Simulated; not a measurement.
# GdCo2B2: the cost of one run

Program: an electronic-structure code. Level of theory: DFT PBEsol, scalar-relativistic, plane waves, PAW. These are calculated values, not measurements.

## (1) The starting structure

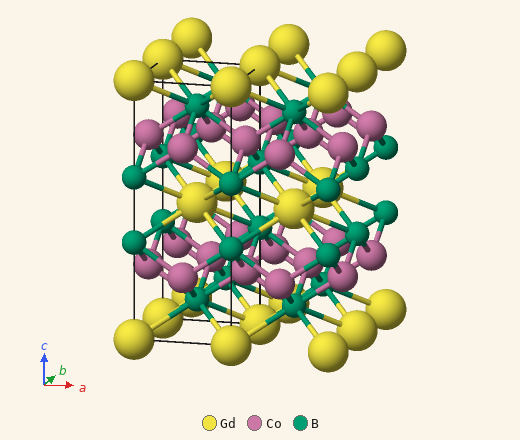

Start, viewed slightly off an axis; gadolinium yellow, cobalt pink, boron teal. 2×2×1 cells are drawn. Atoms on the faces are drawn again on the opposite ones. The cell drawn here is the conventional one.

Structure file:

```cif
data_structure
_symmetry_space_group_name_H-M 'I4/mmm'
_symmetry_Int_Tables_number 139
_cell_length_a 3.6081
_cell_length_b 3.6081
_cell_length_c 9.4489
_cell_angle_alpha 90.000
_cell_angle_beta 90.000
_cell_angle_gamma 90.000
_cell_volume 123.01
loop_
_atom_site_label
_atom_site_type_symbol
_atom_site_symmetry_multiplicity
_atom_site_Wyckoff_symbol
_atom_site_fract_x
_atom_site_fract_y
_atom_site_fract_z
_atom_site_occupancy
Gd1 Gd 2 a 0.00000 0.00000 0.00000 1
Co1 Co 4 d 0.00000 0.50000 0.25000 1
B1 B 4 e 0.00000 0.00000 0.37400 1
```

Starting moments: Gd 7.00; Co 1.50 μB.

## (2) The first run (PBEsol, 8×8×8 mesh)

File input.yaml:

```yaml
crystal:
  lattice:
    - [-1.80404525, 1.80404525, 4.72445514]
    - [1.80404525, -1.80404525, 4.72445514]
    - [1.80404525, 1.80404525, -4.72445514]
  atoms:
    - { symbol: Gd, position: [0.0, 0.0, 0.0], spin: 7.0 }
    - { symbol: Co, position: [0.75, 0.25, 0.5], spin: 1.5 }
    - { symbol: Co, position: [0.25, 0.75, 0.5], spin: 1.5 }
    - { symbol: B, position: [0.374, 0.374, 0.0] }
    - { symbol: B, position: [0.626, 0.626, 0.0] }
basis:
  ecutwfc: 420
kpoints:
  mp_grid: { grid: [8, 8, 8] }
hamiltonian:
  xc: pbesol
scf:
  occupations: { method: gaussian, width: 0.1 }
  lower_state_search: "off"
output:
  forces: true
  stress: true
  eigenvalues: true
  populations: true
  hubbard: { sites: [{ species: Gd, l: f }] }
magnetization:
  spin_polarized: true
```

Command:

```sh
> dft run input.yaml --threads 8 --pin off --max-ram 14336MiB --backend cpu --events-out ev --progress --plain --runs-dir out
```

Q: Estimate wall time and peak memory on 8 threads of Arm Neoverse V1, shared host.

About 5.8 s, with a peak of 0.62 GiB.
